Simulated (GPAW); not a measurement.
# Zr chain with one N atom in line: current against bias, fitted and tested on a withheld row

System: Zr chain with one N atom in line, 12 Zr and 1 N in the cell. Cell as run: a = 9.000, b = 9.000, c = 32.212 Å, angles 90.0, 90.0, 90.0°, 13 atoms. From the study “A Zr chain with one N atom in line: transmission at several levels”.

Method: GPAW LCAO, PAW setups; Landauer transmission from Green's functions with principal layers (ASE), zero bias; GPAW LCAO, PAW setups; Landauer transmission from Green's functions with principal layers (ASE), zero bias (GPAW 26.7.0). Settings shared by all rows: DZP basis, PBE, grid spacing 0.18 Å, smearing width 0.1 eV, energies (-3, 3, 0.075) eV, broadening 0.0001 eV, 1×1×3 SCF mesh, 11 k-points along the leads, period 10.4 Å, temperature 300 K. The geometry was built from estimated bond lengths and not relaxed, so the numbers describe this model structure. The run had no spin polarisation, so a magnetic state, which chains and small molecules with open shells often have, wasn't tested. The currents use the zero-bias T(E) throughout, which holds only while the bias is small against the distance to the nearest feature. Within about eight thermal energies of the Fermi level ln T(E) bends sharply from one computed energy to the next, or the lead's channel count changes, so the thermal averages, above all the thermopower, rest on an interpolation that may be rough.

Current through one cell, from the zero-bias transmission. not self-consistent under bias; the bias window is split evenly.

Results; the value marked ? is withheld:

| bias (V) | current (μA) |
| --- | --- |
| 0.1 | 17.3 |
| 0.2 | 35.2 |
| 0.5 | 91.4 |
| 1 | 180.1 |
| 1.5 | ? |
| 2 | 335.2 |

**Question.** What current should the row at bias = 1.5 V hold? Fit a suitable law to the other rows.

**Law.** With a transmission fixed at zero bias and a window split evenly, the current is odd in the bias: the first term is the conductance and the next ones follow the change of the transmission across the window. In symbols, I = c1 V + c3 V³ + c5 V⁵, with current in μA.

**Fit.** Least squares on 5 rows gives c1 = 181.317, c3 = -0.3272 and c5 = -0.77557.

| bias (V) | computed | fit | computed − fit |
| --- | --- | --- | --- |
| 0.1 | 17.3 | 18.13 | -0.83 |
| 0.2 | 35.2 | 36.26 | -1.06 |
| 0.5 | 91.4 | 90.59 | 0.81 |
| 1 | 180.1 | 180.21 | -0.11 |
| 2 | 335.2 | 335.20 | 0.00 |

In this fit the linear term is a conductance of 2.34 G₀ (G₀ = 77.48 μS).

**Prediction.** At bias = 1.5 V the law predicts 264.98 μA. The computed value is 262.8 μA, 2.18 below the prediction (0.8 % of it). The row lies between fitted rows, so this is an interpolation. The miss is 3.1 times the rms residual of the fit, 0.70.

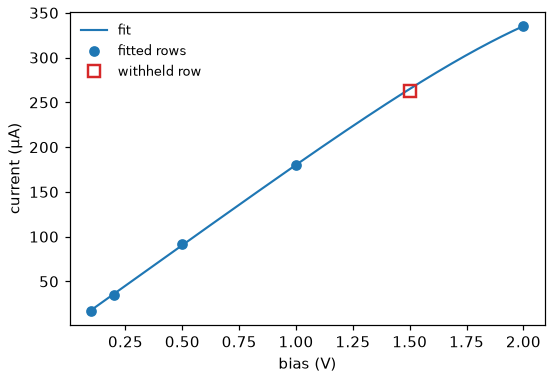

The rows, the fitted law and the withheld row.

The run (GPAW, transmission, PBE, LCAO, Zr12N, 13 atoms, k-mesh 1×1×3, basis dzp, transverse mesh 1×1) took 2.9 min on 1 thread of Arm Neoverse V2, shared host.

[Hosts, paths, dates, database ids (printed as entryN), source tags and the programs' standing remarks are cut or masked in the printed files.]
